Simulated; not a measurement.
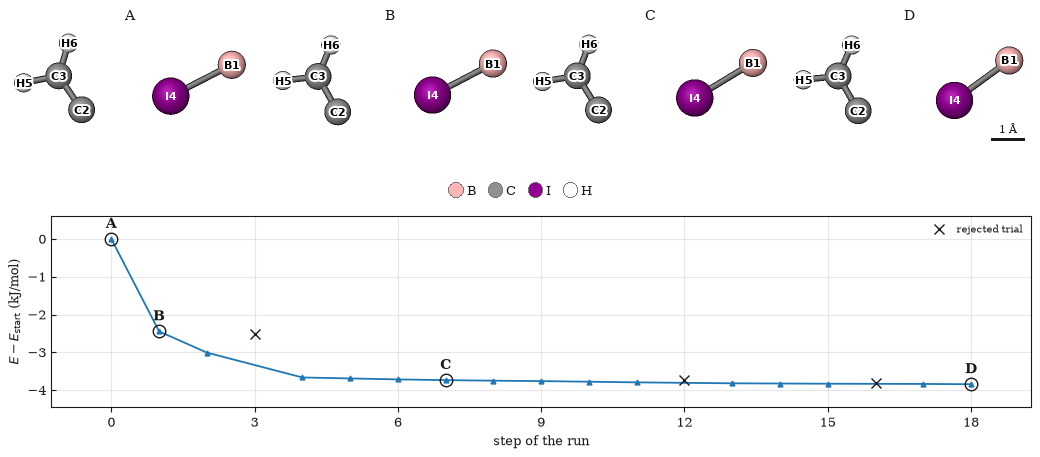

Frames of a relaxation of C₂H₂BI, marked on the history of the run. A ball-and-stick model, seen at a tilt.



The calculation used an electronic-structure code, RKS PBE0-D4/def2-TZVP. (force threshold 0.005 eV/Å; at most 200 steps)

What happens along the run?

The energy falls by 3.84 kJ/mol in 15 accepted moves (18 points after the start). The largest force component goes from 0.85 to 0.0044 eV/Å. The line search rejected the trial steps at points 3, 12, 16 of the run, counted from 0. The atom that moves furthest after the best rigid fit is I4 (0.18 Å). Largest moves by element: I 0.18 Å, B 0.16 Å, H 0.12 Å, C 0.11 Å. Some distances before and after: C2–I4 2.812 → 3.021 Å, C2–C3 1.316 → 1.293 Å, C3–H5 1.113 → 1.094 Å, C3–H6 1.102 → 1.083 Å. Bond angles that change, for instance: C2–C3–H6 131.0° → 128.3°. The run took 56 s on 2 threads of Arm Neoverse V2 (shared host). From step 0 to 1: C2 moves most (0.14 Å), energy −2.44 kJ/mol. From step 1 to 7: I4 moves most (0.12 Å), energy −1.29 kJ/mol. From step 7 to 18: B1 moves most (0.14 Å), energy −0.11 kJ/mol.

Limits of the set-up: the start holds two separate molecules, 2.8 Å apart at their closest, whose relative position is a soft coordinate.
